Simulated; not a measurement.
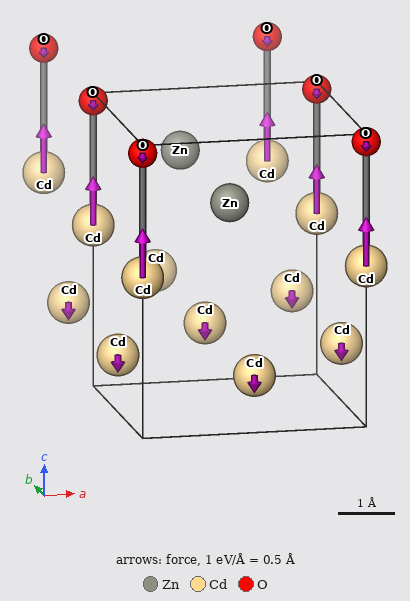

Starting geometry of crystalline ZnCd$_{3}$O (a generated structure, set up in P4mm) (coarse preliminary run) with the computed forces as purple arrows. A ball-and-stick model of the cell of the calculation, repeated 1 × 2 × 1 with one cell outlined, seen slightly off an axis.

Theory: DFT PBE, scalar-relativistic, plane waves, PAW. (plane-wave cutoff 420 eV; k-point mesh 4 × 4 × 4; occupations gaussian; smearing width 0.1 eV; no spin polarisation; cell and atoms relaxed; force threshold 0.04 eV/Å; at most 70 steps)

Question: Is this structure relaxed? If not, where do the atoms go?

Answer: It isn't relaxed: the largest force vector, on a Cd atom, is 1.85 eV/Å. The final displacements follow the starting forces only in part (cosine between the two patterns 0.35). The largest move relative to the cell is that of the Zn atom, 0.77 Å along −c. Largest moves by element: Zn 0.77 Å, Cd 0.41 Å, O 0.27 Å. Cell: a = b 4.161 → 4.294 Å (+3.2 %), c 5.478 → 5.493 Å (+0.3 %). Volume +6.8 %. Among the contacts that change: Cd–Cd 2.843 → 3.158 Å, Cd–O 2.324 → 2.188 Å, Cd–O 2.410 → 2.364 Å. Among the angles between lasting bonds that change: O–Cd–O 119.4° → 130.5°, Cd–O–Cd 119.4° → 130.5°, Cd–O–Cd 120.3° → 114.7°. The space group stays P4mm (No. 99). Over 7 accepted moves (9 points after the start) the energy falls by 93.3 meV per atom. Largest force component: 1.9 eV/Å at the start, 0.014 eV/Å at the end. The pressure goes from 2.16 to 0.10 GPa. The line search rejected the trial step at point 7 of the run, counted from 0. At 1 point the geometry stayed and the basis and grid were re-selected for the new cell (energy shift of 1.9 meV per atom at most each time).

Limits of the set-up: the k-point mesh may be coarse for a cell with partly filled bands.

Time and hardware: the PBE cell relaxation behind this (5 atoms in its input) took 82 s (wall time) on one thread of Intel Xeon at 2.7 GHz, with a peak memory of 0.41 GiB. Launch command: `dft run input.yaml --threads 1 --pin off --max-ram 2560MiB --backend cpu --events-out ev --progress --plain --runs-dir out`. The host was shared, and the program was a development build.
